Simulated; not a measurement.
Run report: Ca2C, single-point calculation

- system: Ca2C (6 atoms in the cell)
- method: DFT PBE, scalar-relativistic, plane waves, PAW, spin-polarised

The structure was made by swapping elements on the sites of another compound; it need not be a known phase. It belongs to a series of runs on one base structure; here: anti-anatase type (I4_1/amd, No. 141). Figures and captions count atoms from 1; the log counts them from 0 in places.

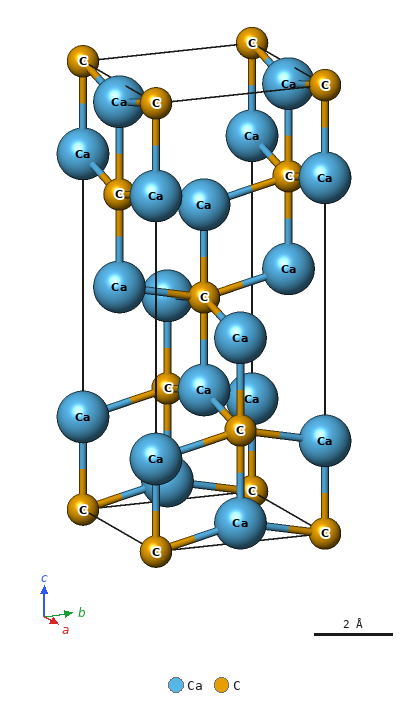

The input geometry (ball-and-stick view of the cell 2 times as large as that of the calculation, set on its symmetry axes, seen slightly off an axis).

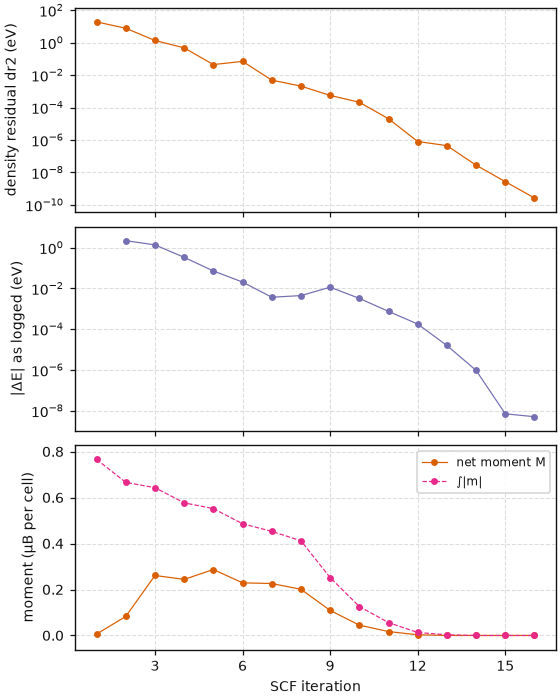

Convergence of the self-consistent field: density residual dr2, size of the energy change and magnetic moment against the SCF iteration. The residual falls almost steadily, with no more than small rises. The net moment starts and ends at 0.0 μB per cell, and ∫|m| falls to zero.

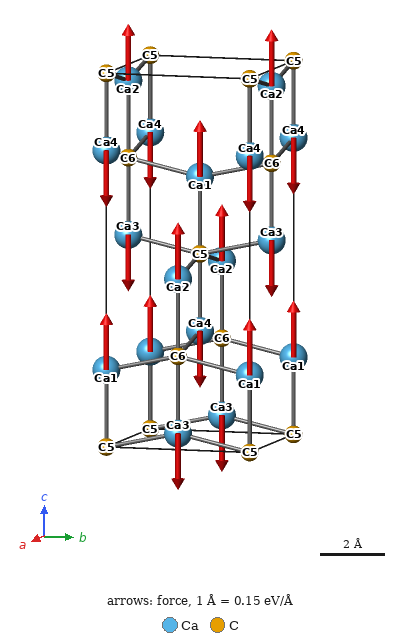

Forces on the atoms as red arrows (ball-and-stick view of the cell 2 times as large as that of the calculation, set on its symmetry axes, seen slightly off an axis; atoms are numbered from 1 in the order of the input). The largest act on all 4 Ca atoms (0.27 eV/Å). The geometry is not a stationary point of this energy.

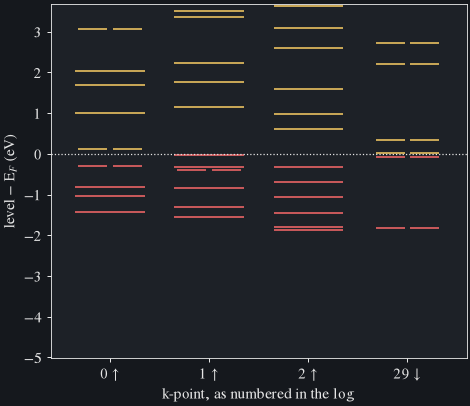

Kohn–Sham levels near the Fermi level (dotted) at the few k-points that the log prints; levels within 0.02 eV of each other stand side by side. The system is metallic on the full mesh.

The input and output of the run follow.

### Input
```yaml
crystal:
  lattice:
    - [-2.3693170881, 2.3693170881, 5.9555304561]
    - [2.3693170881, -2.3693170881, 5.9555304561]
    - [2.3693170881, 2.3693170881, -5.9555304561]
  atoms:
    - { symbol: Ca, position: [0.2066, 0.2066, 0.0] }
    - { symbol: Ca, position: [0.9566, 0.4566, 0.5] }
    - { symbol: Ca, position: [0.5434, 0.0434, 0.5] }
    - { symbol: Ca, position: [0.7934, 0.7934, 0.0] }
    - { symbol: C, position: [0.0, 0.0, 0.0], spin: 1.0 }
    - { symbol: C, position: [0.75, 0.25, 0.5], spin: 1.0 }
basis:
  ecutwfc: 420
kpoints:
  mp_grid: { grid: [6, 6, 6] }
hamiltonian:
  xc: pbe
scf:
  occupations: { method: gaussian, width: 0.1 }
  lower_state_search: "off"
output:
  forces: true
  stress: true
  eigenvalues: true
  populations: true
magnetization:
  spin_polarized: true
```

Launched with:
```bash
dft run input.yaml --threads 1 --pin off --max-ram 2560MiB --backend cpu --events-out ev --progress --plain --runs-dir out
```

### Log
```
basis.fft_grid_basis auto: the FFT boxes are laid along the combinations [[1, 0, 1], [0, 1, 1], [0, 0, 1]] of the cell's own vectors, 4.739, 4.739 and 6.833 Å long. The dense box has 32×32×48 points. Along the cell's own vectors, as sized, it would have 48×48×48, 2.25 times as many. Of the 16 symmetry operations that the crystal satisfies within crystal.symmetry.tolerance (time reversal apart; of a slab, those that keep its plane) the dense box along the cell's own vectors carries 16, and the one as laid loses 12 of those. basis.fft_grid_basis: typed keeps the cell's own vectors: state it where this run's energies or levels are differenced outside the engine with another run's, or held beside a run that keeps those vectors.
Engine: dft, x86_64-unknown-linux-gnu
Pseudopotentials: kind: paw
Pseudopotential: Ca, paw, valence charge 10, recommended cutoff 420 eV (normal), Ca.paw
Pseudopotential: C, paw, valence charge 4, recommended cutoff 420 eV (normal), C.paw
Functional definition: PBE
  parameter kappa = 0.804
  parameter beta = 0.06672455060314922
  exchange = pbe_x(kappa = kappa, mu = beta*pi^2/3)
  correlation = pbe_c(beta = beta)
Crystal: 6 atoms, lattice volume = 133.729 Å³
Basis set: ecut = 420 eV, 2603 PW (Γ), FFT grids on a1+a3, a2+a3, a3, exchange–correlation on 64×64×96 points (8 copies of the dense FFT grid, shifted against one another)
Bands: 31, of which v1, the nominal top of the filled ones, is band 24 counted from 1 (23 counted from 0)
Symmetry: 16 space group operations
Space group: I41/amd (ITA 141), of the structure as read, at distance tolerance 5.1e-5 Å
Magnetic group: BNS 141.551 (UNI 1211), of the structure as read, at distance tolerance 5.1e-5 Å
k-points: 30 of 216
Non-local potential: Ca, projectors of the file, l = 0: 3, l = 1: 2, l = 2: 2
Non-local potential: C, projectors of the file, l = 0: 2, l = 1: 2, l = 2: 1
PAW form: soft (Blöchl's): semilocal exchange-correlation on the pseudo side does not see the compensation charge
PAW one-centre angular grid: Ca, 110 points (default); XC on 64 Gauss nodes
PAW one-centre angular grid: C, 110 points (default); XC on 64 Gauss nodes
Initial density: superposition of atomic densities (chi_scale 0.1, normalization cell, long waves kept (reshape's long-wave potential 0.01 eV rms))
Starting moments: Σ|m| = 2 μB on 2 of 6 sites
Initial wavefunctions: pseudopotential atomic-orbital guess
Functional: x = pbe(κ = 0.804, μ = 0.2195149727645171), c = pbe(β = 0.06672455060314922)
SCF iter   1: F=—  HF=-7770.674311 eV  |F-HF|=—  |Δ(HF+E_count)|=         —  Δρ=5.05e-2 (↑2.30e-2 ↓5.05e-2)  dr2=1.90e1  dr2_m=3.70e-1  M=0.006 μB ∫|m|=0.766 μB  β_m=0.30  ethr=3.10e-3  ⟨swp⟩=9.7  Hψ=9611  notcnv=0
preconditioner: auto → Kerker (q_TF=auto, 2.300 Å⁻¹)  [metal: Δε(μ)=0.084 eV  Ē_g=6.261 eV  σ=0.100 eV  W_gap=0.44  n_scr=32 (ndim 8)  ℏωp=12.8 eV  f_vac=0.000  D(μ)=0.15/eV (n_scr^D=0)]
spin=Collinear: Kerker preconditioning applied to the charge; magnetization (m = ρ↑ − ρ↓) channel mixes plain (no charge-response kernel on spin).
SCF iter   2: F=—  HF=-7768.491640 eV  |F-HF|=—  |Δ(HF+E_count)|=    2.18e0  Δρ=2.94e-2 (↑1.60e-2 ↓2.94e-2)  dr2=7.69e0  dr2_m=1.73e-1  M=0.083 μB ∫|m|=0.666 μB  β_m=0.30  ethr=3.10e-3  ⟨swp⟩=2.0  Hψ=3114  notcnv=0  defer=126
SCF iter   3: F=—  HF=-7767.141896 eV  |F-HF|=—  |Δ(HF+E_count)|=    1.35e0  Δρ=1.72e-2 (↑1.72e-2 ↓1.10e-2)  dr2=1.36e0  dr2_m=7.55e-2  M=0.261 μB ∫|m|=0.643 μB  β_m=0.30  ethr=3.10e-3  ⟨swp⟩=2.1  Hψ=2532  notcnv=0  defer=126
SCF iter   4: F=—  HF=-7766.810421 eV  |F-HF|=—  |Δ(HF+E_count)|=   3.31e-1  Δρ=9.40e-3 (↑5.31e-3 ↓9.40e-3)  dr2=4.76e-1  dr2_m=4.07e-2  M=0.244 μB ∫|m|=0.577 μB  β_m=0.30  ethr=2.84e-3  ⟨swp⟩=2.0  Hψ=3073  notcnv=0  defer=141
SCF iter   5: F=—  HF=-7766.739095 eV  |F-HF|=—  |Δ(HF+E_count)|=   7.13e-2  Δρ=5.51e-3 (↑5.51e-3 ↓4.93e-3)  dr2=4.43e-2  dr2_m=2.11e-2  M=0.287 μB ∫|m|=0.552 μB  β_m=0.30  ethr=9.92e-4  ⟨swp⟩=2.2  Hψ=2311  notcnv=0  defer=141
SCF iter   6: F=—  HF=-7766.759364 eV  |F-HF|=—  |Δ(HF+E_count)|=   2.03e-2  Δρ=5.27e-3 (↑2.60e-3 ↓5.27e-3)  dr2=7.01e-2  dr2_m=1.61e-2  M=0.229 μB ∫|m|=0.486 μB  β_m=0.30  ethr=9.23e-5  ⟨swp⟩=2.0  Hψ=3283  notcnv=0  defer=141
SCF iter   7: F=—  HF=-7766.755696 eV  |F-HF|=—  |Δ(HF+E_count)|=   3.67e-3  Δρ=3.23e-3 (↑3.23e-3 ↓2.82e-3)  dr2=4.90e-3  dr2_m=1.02e-2  M=0.226 μB ∫|m|=0.453 μB  β_m=0.30  ethr=9.23e-5  ⟨swp⟩=2.1  Hψ=2333  notcnv=0  defer=138
Mixer restart at iter 7: flushing history
spin-set hold released at iteration 7 (site moments contracting): the magnetisation degrees of freedom join the quasi-Newton model from the next iteration; the mixer history was flushed
SCF iter   8: F=—  HF=-7766.760108 eV  |F-HF|=—  |Δ(HF+E_count)|=   4.41e-3  Δρ=2.60e-3 (↑2.60e-3 ↓2.54e-3)  dr2=2.09e-3  dr2_m=7.55e-3  M=0.201 μB ∫|m|=0.412 μB  β_m=0.58  ethr=1.02e-5  ⟨swp⟩=1.6  Hψ=2188  notcnv=0  defer=136
SCF iter   9: F=—  HF=-7766.771460 eV  |F-HF|=—  |Δ(HF+E_count)|=   1.14e-2  Δρ=1.34e-3 (↑1.34e-3 ↓9.42e-4)  dr2=5.58e-4  dr2_m=1.57e-3  M=0.109 μB ∫|m|=0.252 μB  β_m=0.77  ethr=4.35e-6  ⟨swp⟩=3.5  Hψ=3317  notcnv=0  defer=136
SCF iter  10: F=—  HF=-7766.774683 eV  |F-HF|=—  |Δ(HF+E_count)|=   3.22e-3  Δρ=4.85e-4 (↑3.34e-4 ↓4.85e-4)  dr2=2.11e-4  dr2_m=1.96e-4  M=0.045 μB ∫|m|=0.126 μB  β_m=0.88  ethr=1.16e-6  ⟨swp⟩=3.4  Hψ=3033  notcnv=0  defer=136
SCF iter  11: F=—  HF=-7766.775425 eV  |F-HF|=—  |Δ(HF+E_count)|=   7.42e-4  Δρ=1.71e-4 (↑1.46e-4 ↓1.71e-4)  dr2=2.03e-5  dr2_m=2.84e-5  M=0.017 μB ∫|m|=0.056 μB  β_m=0.94  ethr=4.41e-7  ⟨swp⟩=3.1  Hψ=3006  notcnv=0  defer=136
SCF iter  12: F=—  HF=-7766.775602 eV  |F-HF|=—  |Δ(HF+E_count)|=   1.78e-4  Δρ=3.77e-5 (↑3.77e-5 ↓3.34e-5)  dr2=8.04e-7  dr2_m=1.42e-6  M=0.003 μB ∫|m|=0.013 μB  β_m=0.97  ethr=4.23e-8  ⟨swp⟩=3.0  Hψ=3317  notcnv=0  defer=136
SCF iter  13: F=—  HF=-7766.775618 eV  |F-HF|=—  |Δ(HF+E_count)|=   1.58e-5  Δρ=1.12e-5 (↑1.12e-5 ↓3.67e-6)  dr2=4.48e-7  dr2_m=4.68e-8  M=0.000 μB ∫|m|=0.003 μB  β_m=0.99  ethr=1.67e-9  ⟨swp⟩=3.0  Hψ=3366  notcnv=0  defer=136
iter 14 did not close the SCF: its close was put off for a magnetic moment that had not settled (scf_convergence_deferred on its scf_iter line)
SCF iter  14: F=-7766.775619 eV  HF=-7766.775619 eV  |F-HF|=6.67e-9  |Δ(HF+E_count)|=   9.53e-7  Δρ=1.98e-6 (↑1.71e-6 ↓1.98e-6)  dr2=2.79e-8  dr2_m=6.81e-10  M=0.000 μB ∫|m|=0.000 μB  β_m=0.99  ethr=2.08e-10  ⟨swp⟩=9.6  Hψ=10123  notcnv=0
iter 15 did not close the SCF: its close was put off for a magnetic moment that had not settled (scf_convergence_deferred on its scf_iter line)
SCF iter  15: F=-7766.775619 eV  HF=-7766.775619 eV  |F-HF|=3.16e-9  |Δ(HF+E_count)|=   7.07e-9  Δρ=9.06e-7 (↑7.49e-7 ↓9.06e-7)  dr2=2.69e-9  dr2_m=3.63e-10  M=0.000 μB ∫|m|=0.000 μB  β_m=1.00  ethr=5.82e-11  ⟨swp⟩=1.0  Hψ=5025  notcnv=0
SCF iter  16: F=-7766.775619 eV  HF=-7766.775619 eV  |F-HF|=4.94e-10  |Δ(HF+E_count)|=   5.09e-9  Δρ=2.92e-7 (↑2.47e-7 ↓2.92e-7)  dr2=2.66e-10  dr2_m=4.74e-11  M=0.000 μB ∫|m|=0.000 μB  ethr=5.59e-12  ⟨swp⟩=1.0  Hψ=5034  notcnv=0
WARN: the starting moments were not kept: the SCF closed with an absolute magnetisation of 3.6e-5 μB, where they sum to 2 μB in size (2 sites). That is at most 0.1 of that sum. Measured as dr2_m measures the in/out step, that magnetisation stands 5.0e-11 eV from none, at or under the dr2_threshold of 1.0e-7 eV: it is no larger than a step whose dr2_m would equal this threshold. The system may hold no moment; this SCF shows only that its start led to no more than that. To try another start: raise the starting moments (crystal.atoms[].spin, magnetization.per_species, magnetization.initial_magnetization, or on a non-collinear deck that types none of these the spinor_matrix: blocks that start its atoms; where the total moment is fixed, keep their sum and leave initial_magnetization as it is; typed ones take the place of any that the run laid by itself, positive ones on a crystal's lanthanoids without a Hubbard term where scf.initial_density.shell_occupations: [] is typed) or, if the notice of its spin-set hold's release reads "site moments contracting" or "site moments show no strong build", lengthen the hold (scf.mixing.spin_hold: { on: { confirm: 4 } }). Each may lead to a state that holds a moment. A second SCF, from the converged charge density, with the starting moments and any scf.initial_density.shell_occupations laid on it anew, would have followed, and was not run: the deck does not ask for one (magnetization.retry_lost_moments is false, the default). To let it run, set magnetization.retry_lost_moments: true and run the deck again, where that key's refused combinations let it; where memory then withholds it, that run's warning says so.
SCF 1 converged in 16 iterations: F = -7766.775619 eV  dr2 = 2.66e-10
  greatest PAW one-centre occupation: 0.996 electrons in one spin orbital (limit 2), on the Ca atom at site 3 (counted from 0), in its partial waves of l = 0
SCF converged after 16 iterations
Magnetization: 0.0000 μB (24.0000 up, 24.0000 down)
Absolute magnetization: 0.0000 μB (∫|ρ↑−ρ↓|, with the PAW one-centre terms)
Spin contamination: 0.0000 ħ² per cell (⟨S²⟩ above its minimum at these occupations)
Per-site moments (μB) at R_I (Å): [(3.024111522187699e-7, 1.0003350786028005), (3.0241115220645276e-7, 1.0003350786028005), (3.024111520203754e-7, 1.0003350786028005), (3.024111521347642e-7, 1.0003350786028005), (-1.7822471923291652e-6, 1.0003350786028005), (-1.782247192184563e-6, 1.0003350786028005)]
Free energy (F): -7766.775619 eV
Harris-Foulkes:  -7766.775619 eV  (|F-HF|=4.94e-10)
Internal energy: -7766.762376 eV  (E = F + TS)
E sigma→0 (E₀):  -7766.768997 eV
Entropy (-TS):   -0.013244 eV (-2.207 meV/atom)
Fermi energy:    6.926117 eV
--- Per-component energies (eV) ---
  E_band       = -530.091000
  E_kinetic    = 1295.904146
  E_local      = -3395.449792  (includes V_loc(G=0)·N_el)
  E_nonlocal   = 311.065937
  E_hartree    = 1168.168830
  E_xc         = -647.838173
  E_vxc        = -807.613885  (∫ρ·V_xc dr)
  E_paw        = -3631.113990  (= ΣΔE_a)
  E_vpaw       = -270.335307  (= ΣTr[D̂ρ^β])
  E_aug_tail   = -0.000016  (compensation charges beyond the density's cutoff)
  E_ewald      = -2867.499317
  E_smearing   = -0.013244  (= −TS)
  E_closure    = 0.000000  (closes the sum)
  Σ components = -7766.775619   (vs F -7766.775619, Δ=0.00e0)
--- Forces (eV/Å), atoms counted from 1 ---
  atom   1  Ca     0.00000000     0.00000000     0.27140969
  atom   2  Ca    -0.00000000    -0.00000000     0.27140969
  atom   3  Ca     0.00000000     0.00000000    -0.27140969
  atom   4  Ca     0.00000000    -0.00000000    -0.27140969
  atom   5  C     -0.00000000    -0.00000000    -0.00000000
  atom   6  C      0.00000000    -0.00000000     0.00000000
  max |Σ_I F_I| component: 1.11e-16 eV/Å
--- Stress (GPa, compression-positive) ---
        9.249318       0.000000       0.000000
        0.000000       9.249318       0.000000
        0.000000       0.000000       8.635041
  P = ⅓ Tr σ = 9.0446 GPa (90.446 kbar)
--- Band table (eV; the first three rows and the last of 60) ---
  k-point 0 ↑: bands = ["-32.8829", "-32.8227", "-32.7744", "-32.7471", "-14.1424", "-14.1424", "-14.1098", "-14.1098", "-14.0739", "-13.9400", "-13.9400", "-13.9231", "-13.8573", "-13.6874", "-13.5981", "-13.5981", "-1.7870", "-1.1793", "5.4888", "5.8923", "6.1217", "6.6335", "6.6335", "7.0343", "7.0343", "7.9328", "8.6142", "8.9683", "9.9896", "9.9896", "10.8342"]
  k-point 1 ↑: bands = ["-32.8701", "-32.8229", "-32.7760", "-32.7576", "-14.1745", "-14.1668", "-14.1421", "-14.0518", "-14.0453", "-14.0285", "-13.9412", "-13.9313", "-13.7565", "-13.6967", "-13.6493", "-13.5734", "-1.5345", "-1.0240", "5.3676", "5.6145", "6.0780", "6.5179", "6.5227", "6.5982", "6.9003", "8.0807", "8.6793", "9.1606", "10.2829", "10.4232", "10.6618"]
  k-point 2 ↑: bands = ["-32.8391", "-32.8196", "-32.7846", "-32.7820", "-14.2538", "-14.2196", "-14.1434", "-14.0893", "-14.0713", "-13.9724", "-13.9711", "-13.9229", "-13.6845", "-13.6809", "-13.6719", "-13.5383", "-0.9735", "-0.6990", "5.0586", "5.1409", "5.4811", "5.8618", "6.2379", "6.6038", "7.5352", "7.9146", "8.5119", "9.5362", "10.0130", "10.5627", "10.9443"]
  k-point 29 ↓: bands = ["-32.8574", "-32.8574", "-32.7562", "-32.7562", "-14.2053", "-14.2053", "-14.0382", "-14.0382", "-13.9896", "-13.9896", "-13.9360", "-13.9360", "-13.7833", "-13.7833", "-13.6106", "-13.6106", "-1.4565", "-1.4565", "5.1004", "5.1004", "6.8508", "6.8508", "6.9456", "6.9456", "7.2542", "7.2542", "9.1383", "9.1383", "9.6502", "9.6502", "11.0714"]
--- Löwdin populations: 6 sites ---
  site symbol       q [e]    m [muB]
     0     Ca      8.6223     0.0000
     1     Ca      8.6223     0.0000
     2     Ca      8.6223     0.0000
     3     Ca      8.6223     0.0000
     4      C      5.9885    -0.0000
     5      C      5.9885    -0.0000
  spilling = 0.031951 (of n_electrons = 48.000000)
```

### File populations.tsv
```
# site	symbol	l	j	q_up	q_dn
# orbitals = lowdin
# n_electrons = 48.000000
# spilling = 0.031951
0	Ca	0_3S	-	0.989943	0.989943
0	Ca	0_4S	-	0.330140	0.330136
0	Ca	1_3P	-	2.991092	2.991092
1	Ca	0_3S	-	0.989943	0.989943
1	Ca	0_4S	-	0.330140	0.330136
1	Ca	1_3P	-	2.991092	2.991092
2	Ca	0_3S	-	0.989943	0.989943
2	Ca	0_4S	-	0.330140	0.330136
2	Ca	1_3P	-	2.991092	2.991092
3	Ca	0_3S	-	0.989943	0.989943
3	Ca	0_4S	-	0.330140	0.330136
3	Ca	1_3P	-	2.991092	2.991092
4	C	0_2S	-	0.877732	0.877731
4	C	1_2P	-	2.116509	2.116513
5	C	0_2S	-	0.877732	0.877731
5	C	1_2P	-	2.116509	2.116513
```

### Summary

```tsv
quantity	value
outcome	converged
space group (tolerance 0.01 Å)	I4₁/amd (141)
electrons treated	48
free energy	−7766.7756 eV
Fermi energy	6.926 eV
gap on the k-point mesh	none (metallic)
net moment of the cell	0.00 μB
integrated absolute moment	0.00 μB
pressure	9.04 GPa
largest force (length of the vector)	0.271 eV/Å
hardware	1 thread of Intel Xeon (Granite Rapids), 192 GiB of memory available, shared host
wall time	13 s
peak memory	0.49 GiB
```

### Notes

Warnings of the run: some starting moments were not kept. The cell is under a pressure of 9.0 GPa at this level, so it is not at its equilibrium volume.
